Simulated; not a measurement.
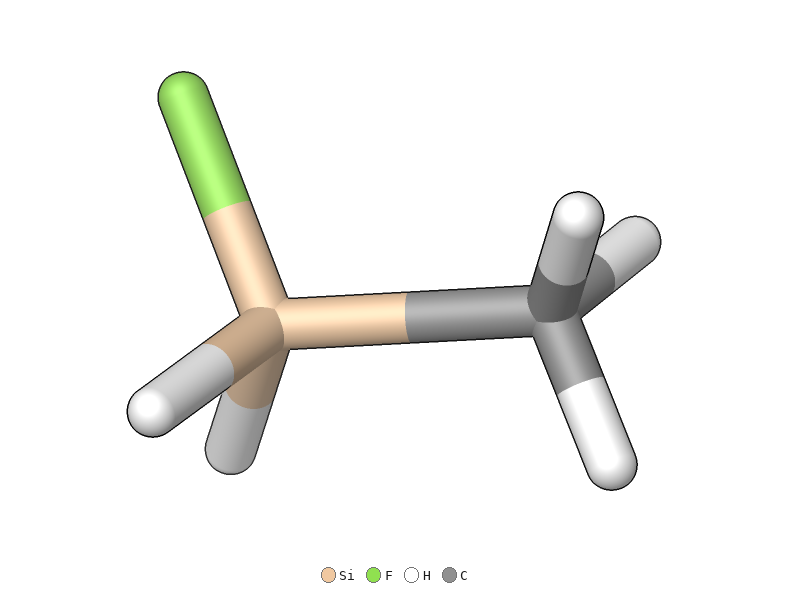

Computed geometry: PBE0-D4/def2-TZVP optimisation. Level of theory: RKS PBE0-D4/def2-TZVP.

Q: What is the dipole moment?

A: 1.74 D.

Q: What is the dispersion correction?

A: −8.8 kJ/mol.

The PBE0-D4/def2-TZVP relaxation behind this (8 atoms in its input) needed 3.9 s of wall time on 4 threads of Arm Neoverse V2. The host was shared, and the program was a development build.
